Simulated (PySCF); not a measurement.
**CHO+ (SMILES C#[O+]) at 6 levels**

We compute a comparison of 6 runs (HF/3-21G, B3LYP/cc-pVTZ, SVWN5/cc-pVTZ, wB97X/cc-pVTZ, SCS-MP2/cc-pVTZ, CCSD(T)/cc-pVTZ) of CHO+. 

Program for the calculation: PySCF 2.14.0.

4 further runs of the same task are left out: 1 that didn't finish, 3 set aside as unsound or not needed.

### 1 The molecule

CHO+: 3 atoms, total charge +1, spin state singlet. As SMILES, `C#[O+]`. The C1–H3 distance was set to 2.416 Å, away from the relaxed value. At this shape a bond of the SMILES string is far longer than usual.

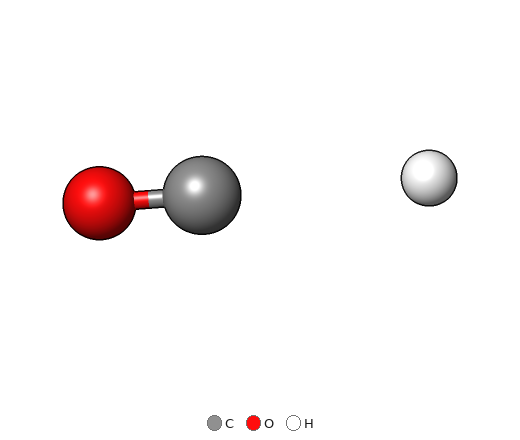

Viewed from a chosen angle; carbon grey, oxygen red, hydrogen white.

### 2 The energy at HF/3-21G (run 1)

calc.py reads:

```python
from pyscf import gto

mol = gto.M(
    atom=[
    ('C', (0.199285, 1.280963, 0.251229)),
    ('O', (0.362825, 2.339303, 0.457519)),
    ('H', (-0.164860, -1.063100, -0.207890)),
],
    spin=0,
    verbose=3,
    basis='3-21g',
    max_memory=1860,
    charge=1,
)

calc0 = mol.RHF()
calc0.conv_tol = 1e-10
calc0.kernel()
if not calc0.converged:
    calc0 = calc0.newton().run(calc0.mo_coeff, calc0.mo_occ)

etot = calc0.e_tot
print(f'total energy: {etot:.8f} hartree')
```

On the command line:

```
$ OMP_NUM_THREADS=1 python calc.py
```

The program printed:

```text
converged SCF energy = -112.141336112779
total energy: -112.14133611 hartree
```

Wall time 0.81 s (1 thread of Arm Neoverse V1, shared host); peak memory 0.12 GiB.

### 3 The energy at B3LYP/cc-pVTZ (run 2)

run.py reads:

```python
from pyscf import gto, dft

mol = gto.Mole()
mol.atom = '''
C      0.376594     2.420669     0.474754
O      0.685640     4.420642     0.864586
H     -0.311540    -2.008968    -0.392855
'''
mol.charge = 1
mol.basis = 'cc-pvtz'
mol.unit = 'bohr'
mol.verbose = 3
mol.max_memory = 1860
mol.build()

ks = dft.RKS(mol, xc='b3lyp')
ks.grids.level = 5
ks.conv_tol = 1e-10
ks.kernel()
if not ks.converged:
    ks = ks.newton().run(ks.mo_coeff, ks.mo_occ)

energy = ks.e_tot
print('Final energy', energy)
```

On the command line:

```
$ OMP_NUM_THREADS=1 python run.py
```

The program printed:

```text
converged SCF energy = -113.428172962014
Final energy -113.42817296201437
```

Run time: 5.7 s. Hardware: 1 thread of Arm Neoverse V1, shared host; peak memory 0.34 GiB.

Run 3 isn't shown in full; the table further down has it.

### 4 The energy at wB97X/cc-pVTZ (run 4)

input.py reads:

```python
from pyscf import gto, dft

mol = gto.M(
    atom='C 0.199285 1.280963 0.251229; O 0.362825 2.339303 0.457519; H -0.164860 -1.063100 -0.207890',
    max_memory=1860,
    charge=1,
    basis='cc-pvtz',
    spin=0,
    verbose=3,
)

mf = dft.RKS(mol, xc='wb97x')
mf.conv_tol = 1e-10
mf.grids.level = 5
mf.kernel()
if not mf.converged:
    mf = mf.newton().run(mf.mo_coeff, mf.mo_occ)

e_final = mf.e_tot
print('Final energy', e_final)
```

On the command line:

```
$ OMP_NUM_THREADS=1 python input.py
```

The program printed:

```text
converged SCF energy = -113.389411835896
Final energy -113.38941183589584
```

It took 6.9 s on 1 thread of Arm Neoverse V1, shared host; peak memory 0.34 GiB.

Run 5 isn't shown in full; the table further down has it.

### 5 The energy at CCSD(T)/cc-pVTZ (run 6)

mol.xyz reads:

```xyz
3

C      0.199285     1.280963     0.251229
O      0.362825     2.339303     0.457519
H     -0.164860    -1.063100    -0.207890
```

run.py reads:

```python
from pyscf import gto, cc

mol = gto.M(
    atom='mol.xyz',
    charge=1,
    max_memory=1860,
    verbose=3,
    basis='cc-pvtz',
)

hf = mol.RHF()
hf.conv_tol = 1e-10
hf.kernel()
if not hf.converged:
    hf = hf.newton().run(hf.mo_coeff, hf.mo_occ)

mycc = cc.CCSD(hf, frozen=2)
mycc.kernel()
e_t = mycc.ccsd_t()
e_tot = mycc.e_tot + e_t
print('Final energy', e_tot)
```

On the command line:

```
$ OMP_NUM_THREADS=1 python run.py
```

The program printed:

```text
converged SCF energy = -112.831733733802
E(CCSD) = -113.1993892832627  E_corr = -0.3676555494606189
CCSD(T) correction = -0.0191270279881731
Final energy -113.21851631125087
```

Run time: 7.5 s. Hardware: 1 thread of Arm Neoverse V1, shared host; peak memory 0.27 GiB.

### 6 The series

| run | level | integration grid | frozen core orbitals | energy (Eh) | HOMO energy (eV) | LUMO energy (eV) | HOMO–LUMO gap (eV) | wall time |
| --- | --- | --- | --- | --- | --- | --- | --- | --- |
| 1 | HF/3-21G | – | – | -112.141336 | -22.09 | -11.14 | 10.95 | 0.81 s |
| 2 | B3LYP/cc-pVTZ | 5 | – | -113.428173 | -18.74 | -14.55 | 4.19 | 5.7 s |
| 3 | SVWN5/cc-pVTZ | 5 | – | -112.540807 | -17.59 | -14.81 | 2.78 | 4.5 s |
| 4 | wB97X/cc-pVTZ | 5 | – | -113.389412 | -21.24 | -11.97 | 9.28 | 6.9 s |
| 5 | SCS-MP2/cc-pVTZ | – | 2 | -113.189386 | -22.19 | -11.17 | 11.03 | 1.3 s |
| 6 | CCSD(T)/cc-pVTZ | – | 2 | -113.218516 | -22.19 | -11.17 | 11.03 | 7.5 s |

### 7 What came out

| quantity | value |
| --- | --- |
| run 6: total energy | -113.21852 Eh |
| run 6: HOMO energy (Hartree–Fock orbitals) | -22.19 eV |
| run 6: LUMO energy (Hartree–Fock orbitals) | -11.17 eV |
| run 6: HOMO–LUMO gap (Hartree–Fock orbitals) | 11.03 eV |
| run 6: correlation energy (2 core orbitals frozen) | -386.8 mEh |
| run 6: (T) correction | -19.13 mEh |
| run 6: T1 diagnostic | 0.036 |

**Reading.** Over runs 1, 2, 3, 4 the HOMO–LUMO gap runs from 2.78 eV (SVWN5/cc-pVTZ) to 10.95 eV (HF/3-21G). The two ends differ in method and basis. Totals of different functionals can't be ranked against each other. In run 6 the T1 diagnostic is large, so a single reference may not serve. All runs together took 27 s, the longest 7.5 s.
